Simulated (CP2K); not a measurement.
# BSiH4O2F (SMILES OB(F)O[SiH3]): revPBE-D3(BJ)/TZV2P-MOLOPT-PBE-GTH (core potential)

Aim: the energy change on altering one bond length of BSiH4O2F at revPBE-D3(BJ)/TZV2P-MOLOPT-PBE-GTH (core potential), from 2 runs. 

Program for the calculation: CP2K 2026.2.

### 1 The molecule

BSiH4O2F: 9 atoms, total charge 0, spin state singlet. As SMILES, `OB(F)O[SiH3]`. The shape is that of a PBE0-D4/def2-TZVP optimisation. This is one conformer, not always the lowest.

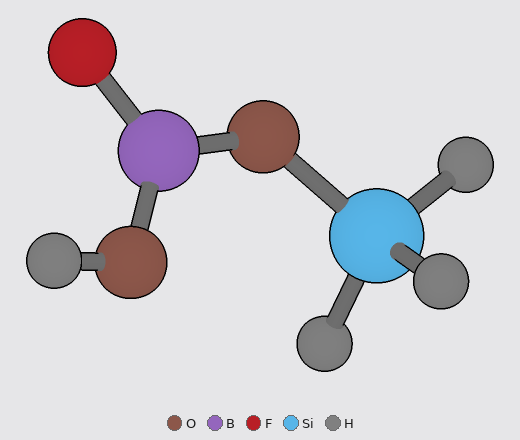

The structure, seen from a chosen angle (oxygen brown, boron purple, fluorine red, silicon blue, hydrogen grey).

### 2 The energy at revPBE-D3(BJ)/TZV2P-MOLOPT-PBE-GTH (core potential)

File job.inp:

```
&GLOBAL
   PROJECT_NAME job
   RUN_TYPE ENERGY
   PRINT_LEVEL MEDIUM
&END
&FORCE_EVAL
   METHOD Quickstep
   &DFT
      BASIS_SET_FILE_NAME BASIS_MOLOPT_UZH
      POTENTIAL_FILE_NAME POTENTIAL_UZH
      &QS
         METHOD GPW
         EPS_DEFAULT 1.0E-10
      &END
      # real-space grids
      &MGRID
         CUTOFF 400
         REL_CUTOFF 50
         NGRIDS 4
      &END
      # cluster boundary conditions
      &POISSON
         PERIODIC NONE
         POISSON_SOLVER MULTIPOLE
      &END
      &SCF
         SCF_GUESS ATOMIC
         EPS_SCF 1.0E-06
         MAX_SCF 100
         ADDED_MOS 5
         &DIAGONALIZATION
            ALGORITHM STANDARD
         &END
         &MIXING
            METHOD BROYDEN_MIXING
            ALPHA 0.3
            NBUFFER 8
         &END
      &END
      # functional
      &XC
         &XC_FUNCTIONAL
            &PBE
               PARAMETRIZATION REVPBE
            &END
         &END
         &VDW_POTENTIAL
            POTENTIAL_TYPE PAIR_POTENTIAL
            &PAIR_POTENTIAL
               TYPE DFTD3(BJ)
               PARAMETER_FILE_NAME dftd3.dat
               REFERENCE_FUNCTIONAL revPBE
               R_CUTOFF 15
            &END
         &END
      &END
      &PRINT
         &MOMENTS
            PERIODIC F
            REFERENCE COM
            MAX_MOMENT 1
         &END
         &MO ON
            ENERGIES T
            OCCUPATION_NUMBERS T
            NDIGITS 6
            &EACH
               QS_SCF 0
            &END
            ADD_LAST NUMERIC
         &END
         &HIRSHFELD OFF
         &END
      &END
   &END
   &SUBSYS
      &CELL
         ABC 11.7 11.5 9.3
         PERIODIC NONE
      &END
      &COORD
         SCALED T
         O    0.35950427   0.52928696   0.59430108
         B    0.46366667   0.58149565   0.58986022
         F    0.47376068   0.69399130   0.62267742
         O    0.55805128   0.52147826   0.55260215
         Si   0.57730769   0.38393043   0.50623656
         H    0.29895726   0.58086957   0.62226882
         H    0.70104274   0.37010435   0.47764516
         H    0.51066667   0.35673913   0.37475269
         H    0.54175214   0.30600870   0.62524731
      &END
      &KIND O
         BASIS_SET TZV2P-MOLOPT-PBE-GTH-q6
         POTENTIAL GTH-PBE-q6
      &END
      &KIND B
         BASIS_SET TZV2P-MOLOPT-PBE-GTH-q3
         POTENTIAL GTH-PBE-q3
      &END
      &KIND F
         BASIS_SET TZV2P-MOLOPT-PBE-GTH-q7
         POTENTIAL GTH-PBE-q7
      &END
      &KIND Si
         BASIS_SET TZV2P-MOLOPT-PBE-GTH-q4
         POTENTIAL GTH-PBE-q4
      &END
      &KIND H
         BASIS_SET TZV2P-MOLOPT-PBE-GTH-q1
         POTENTIAL GTH-PBE-q1
      &END
   &END
&END
```

Run with:

```
OMP_NUM_THREADS=1 cp2k.psmp -i job.inp > job.out 2>&1
```

The program printed:

```text
CP2K| version string:                                       CP2K version 2026.2
[...]
 GLOBAL| Method name                                                        CP2K
[...]
 GLOBAL| Run type                                                         ENERGY
[...]
 DFT| Spin restricted Kohn-Sham (RKS) calculation                            RKS
 DFT| Multiplicity                                                             1
[...]
 DFT| Charge                                                                   0
[...]
 FUNCTIONAL| PBE:
[...]
 QS| Method:                                                                 GPW
[...]
 QS| Density cutoff [a.u.]:                                                200.0
[...]
 QS| Relative density cutoff [a.u.]:                                        25.0
[...]
                             - Atoms:                                          9
[...]
                             - Spherical basis functions:                    201
[...]
 Number of electrons:                                                         30
[...]
     1 NoMix/Diag. 0.30E+00    1.9     1.41666710       -65.2515879850 -6.53E+01
[...]
    24 Broy./Diag. 0.30E+00    2.3     0.00000100       -65.6817782975  1.25E-06
  *** SCF run converged in    24 steps ***
[...]
  Overlap energy of the core charge distribution:               0.00000273546034
  Self energy of the core charge distribution:               -169.37462685931558
  Core Hamiltonian energy:                                     48.51506282666740
  Hartree energy:                                              70.78498884408613
  Exchange-correlation energy:                                -15.59345156927080
  Dispersion energy:                                           -0.01375427512576
  Total energy:                                               -65.68177829749828
[...]
                     Mulliken Population Analysis
 #  Atom  Element  Kind  Atomic population                           Net charge
       1     O        1          6.364641                             -0.364641
       2     B        2          2.059537                              0.940463
       3     F        3          7.307259                             -0.307259
       4     O        1          6.575288                             -0.575288
       5     Si       4          3.502719                              0.497281
       6     H        5          0.941027                              0.058973
       7     H        5          1.081616                             -0.081616
       8     H        5          1.083709                             -0.083709
       9     H        5          1.084202                             -0.084202
 # Total charge                             30.000000                  0.000000
[...]
  Dipole moment [Debye]
    X= -0.1130780E+01 Y= -0.4764371E+00 Z=  0.5493358E-01  Total=      1.2282808
 ENERGY| Total FORCE_EVAL ( QS ) energy [hartree]            -65.681778297498283
[...]
```

Wall time 56 s (1 thread of Arm Neoverse V1, shared host); peak memory 1.8 GiB.

### 3 The distorted shape

File calc.inp:

```
&GLOBAL
   PROJECT calc
   RUN_TYPE ENERGY
   PRINT_LEVEL MEDIUM
&END GLOBAL

&FORCE_EVAL
   METHOD QUICKSTEP
   &DFT
      BASIS_SET_FILE_NAME BASIS_MOLOPT_UZH
      POTENTIAL_FILE_NAME POTENTIAL_UZH
      CHARGE 0
      MULTIPLICITY 1
      &QS
         METHOD GPW
         EPS_DEFAULT 1.0E-10
      &END QS
      ! plane-wave cutoff in Ry
      &MGRID
         CUTOFF 400
         REL_CUTOFF 50
         NGRIDS 4
      &END MGRID
      &POISSON
         PERIODIC NONE
         POISSON_SOLVER MULTIPOLE
      &END POISSON
      ! self-consistent field
      &SCF
         SCF_GUESS ATOMIC
         EPS_SCF 1.0E-06
         MAX_SCF 50
         &OT ON
            MINIMIZER DIIS
            PRECONDITIONER FULL_ALL
         &END OT
         &OUTER_SCF
            EPS_SCF 1.0E-06
            MAX_SCF 10
         &END OUTER_SCF
      &END SCF
      &XC
         &XC_FUNCTIONAL
            &PBE
               PARAMETRIZATION REVPBE
            &END PBE
         &END XC_FUNCTIONAL
         &VDW_POTENTIAL
            POTENTIAL_TYPE PAIR_POTENTIAL
            &PAIR_POTENTIAL
               TYPE DFTD3(BJ)
               PARAMETER_FILE_NAME dftd3.dat
               REFERENCE_FUNCTIONAL revPBE
               R_CUTOFF 15
            &END PAIR_POTENTIAL
         &END VDW_POTENTIAL
      &END XC
      ! extra output
      &PRINT
         &MOMENTS
            PERIODIC F
            REFERENCE COM
            MAX_MOMENT 1
         &END MOMENTS
         &MO_CUBES
            NLUMO 1
            NHOMO -1
            WRITE_CUBE F
         &END MO_CUBES
         &HIRSHFELD OFF
         &END HIRSHFELD
      &END PRINT
   &END DFT
   &SUBSYS
      &CELL
         ABC [angstrom] 11.7 11.5 9.9
         PERIODIC NONE
      &END CELL
      &COORD
         O     -1.224272     0.713041     1.005366
         B     -0.005572     1.313441     0.964066
         F      0.112528     2.607141     1.269266
         O      1.098728     0.623241     0.617566
         Si     1.324028    -0.958559     0.186366
         H     -1.932672     1.306241     1.265466
         H      2.771728    -1.117559    -0.079534
         H      0.154500    -1.427600    -1.647800
         H      0.908028    -1.854659     1.293166
      &END COORD
      &TOPOLOGY
         &CENTER_COORDINATES
         &END CENTER_COORDINATES
      &END TOPOLOGY
      &KIND O
         BASIS_SET TZV2P-MOLOPT-PBE-GTH-q6
         POTENTIAL GTH-PBE-q6
      &END KIND
      &KIND B
         BASIS_SET TZV2P-MOLOPT-PBE-GTH-q3
         POTENTIAL GTH-PBE-q3
      &END KIND
      &KIND F
         BASIS_SET TZV2P-MOLOPT-PBE-GTH-q7
         POTENTIAL GTH-PBE-q7
      &END KIND
      &KIND Si
         BASIS_SET TZV2P-MOLOPT-PBE-GTH-q4
         POTENTIAL GTH-PBE-q4
      &END KIND
      &KIND H
         BASIS_SET TZV2P-MOLOPT-PBE-GTH-q1
         POTENTIAL GTH-PBE-q1
      &END KIND
   &END SUBSYS
&END FORCE_EVAL
```

Run with:

```
OMP_NUM_THREADS=1 cp2k.psmp -i calc.inp -o calc.out
```

The program printed:

```text
CP2K| version string:                                       CP2K version 2026.2
[...]
 GLOBAL| Method name                                                        CP2K
[...]
 GLOBAL| Run type                                                         ENERGY
[...]
 DFT| Spin restricted Kohn-Sham (RKS) calculation                            RKS
 DFT| Multiplicity                                                             1
[...]
 DFT| Charge                                                                   0
[...]
 FUNCTIONAL| PBE:
[...]
 QS| Method:                                                                 GPW
[...]
 QS| Density cutoff [a.u.]:                                                200.0
[...]
 QS| Relative density cutoff [a.u.]:                                        25.0
[...]
                             - Atoms:                                          9
[...]
                             - Spherical basis functions:                    201
[...]
 Number of electrons:                                                         30
[...]
     1 OT DIIS     0.15E+00    1.9     0.12931027       -62.8187077593 -6.28E+01
[...]
    33 OT DIIS     0.15E+00    1.9     0.00000082       -65.6154232270 -2.03E-10
  *** SCF run converged in    33 steps ***
[...]
  Overlap energy of the core charge distribution:               0.00000272587130
  Self energy of the core charge distribution:               -169.37462685931558
  Core Hamiltonian energy:                                     48.27070973452366
  Hartree energy:                                              70.98165270569355
  Exchange-correlation energy:                                -15.47810695458261
  Dispersion energy:                                           -0.01505457920797
  Total energy:                                               -65.61542322701766
[...]
                     Mulliken Population Analysis
 #  Atom  Element  Kind  Atomic population                           Net charge
       1     O        1          6.359858                             -0.359858
       2     B        2          2.044421                              0.955579
       3     F        3          7.305262                             -0.305262
       4     O        1          6.553696                             -0.553696
       5     Si       4          3.526259                              0.473741
       6     H        5          0.939610                              0.060390
       7     H        5          1.060362                             -0.060362
       8     H        5          1.148520                             -0.148520
       9     H        5          1.062012                             -0.062012
 # Total charge                             30.000000                  0.000000
[...]
  Dipole moment [Debye]
    X= -0.6088962E+00 Y= -0.7044131E-01 Z=  0.1118694E+01  Total=      1.2756149
[...]
 WARNING : did not converge in ot_eigensolver
 number of iterations          299  exceeded maximum
 current gradient / target gradient   3.3842336057502694E-004  /    1.0000000000000001E-005
[...]
 HOMO - LUMO gap [eV] :    4.664900
 ENERGY| Total FORCE_EVAL ( QS ) energy [hartree]            -65.615423227017658
[...]
```

Run time: 70 s. Hardware: 1 thread of Arm Neoverse V1, shared host; peak memory 0.99 GiB.

### 4 Summary of results

At revPBE-D3(BJ)/TZV2P-MOLOPT-PBE-GTH (core potential):

```
                                                          quantity          value
                                         first shape: total energy   -65.68178 Eh
                                        first shape: dipole moment         1.23 D
                                          first shape: HOMO energy       -7.76 eV
                                          first shape: LUMO energy       -0.75 eV
                                        first shape: HOMO–LUMO gap        7.00 eV
                                    first shape: dispersion energy  -36.11 kJ/mol
                                     distorted shape: total energy   -65.61542 Eh
                                    distorted shape: dipole moment         1.28 D
                                      distorted shape: HOMO energy       -6.70 eV
                                      distorted shape: LUMO energy       -2.04 eV
                                    distorted shape: HOMO–LUMO gap        4.66 eV
                                distorted shape: dispersion energy  -39.53 kJ/mol
energy change with the Si5–H8 bond stretched from 1.484 to 2.225 Å       1.806 eV
```

With the Si5–H8 bond stretched from 1.484 to 2.225 Å the energy rises by 1.81 eV (174 kJ/mol). The first shape isn't relaxed at this level, so the change isn't measured from a minimum.
